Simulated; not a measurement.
# What passes: linear W chain; one atom moved sideways, not relaxed

The transmission of a linear W chain; one atom moved sideways, not relaxed, at zero bias (PBE). The grey steps count the channels that the perfect lead has open at each energy, the most that could pass. Spin–orbit coupling is left out. Both spins are treated alike.

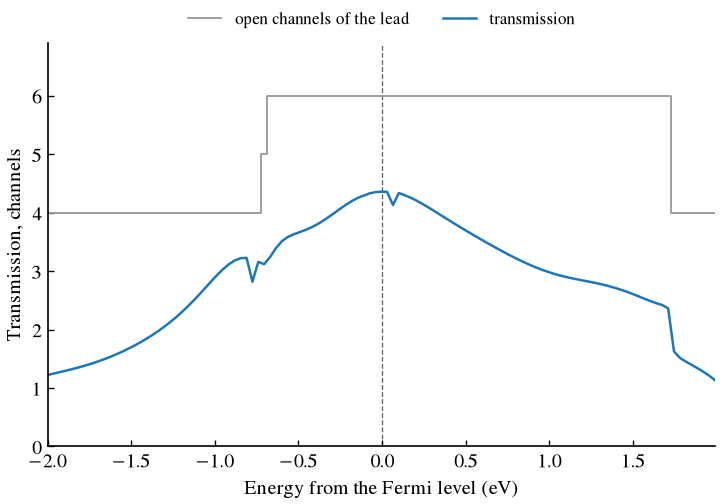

At the Fermi level the lead offers six channels for each spin, of which 4.36 get through. That makes a conductance of 4.36 G₀ (G₀ = 2e²/h). The leads are straight, evenly spaced chains, which a free chain of such atoms needn't be. Between the leads the chain isn't straight: an atom stands 1.2 Å off the axis.

Values given without a source come from calculations.

Cost of the run (SCF, transmission and DOS, PBE, W, 12 atoms, k-mesh 1×1×5, cutoff 420 eV): 50 s of wall time on 4 threads of Arm Neoverse V1, shared host.
